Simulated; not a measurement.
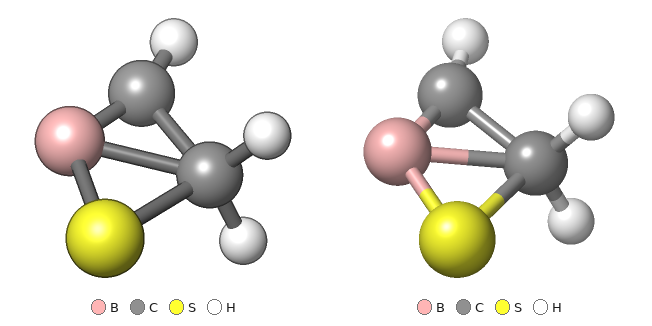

The same structure drawn twice, from different directions.

Computed geometry: PBE0-D4/def2-TZVP optimisation. No frequency run is at hand to confirm it as a minimum.

Q: Give the formula.

A: C₂H₃BS, 7 atoms: 2 carbon, 3 hydrogen, 1 boron and 1 sulfur.

Q: What is the point group of this geometry?

A: Cs.

Q: How many sets of symmetry-equivalent atoms are there?

A: 6: 1 B, 1 C, 1 C, 1 S, 2 H, 1 H.

Q: Count the bonded pairs by element.

A: 3 C–H, 2 C–B, 1 C–C, 1 B–S, 1 C–S. Sticks follow a distance rule.

Timing: the PBE0-D4/def2-TZVP run behind this (7 atoms in its input) took 31 s of wall time on 2 threads of Arm Neoverse V2. The host was shared, so the time is rough. The program was a development build.
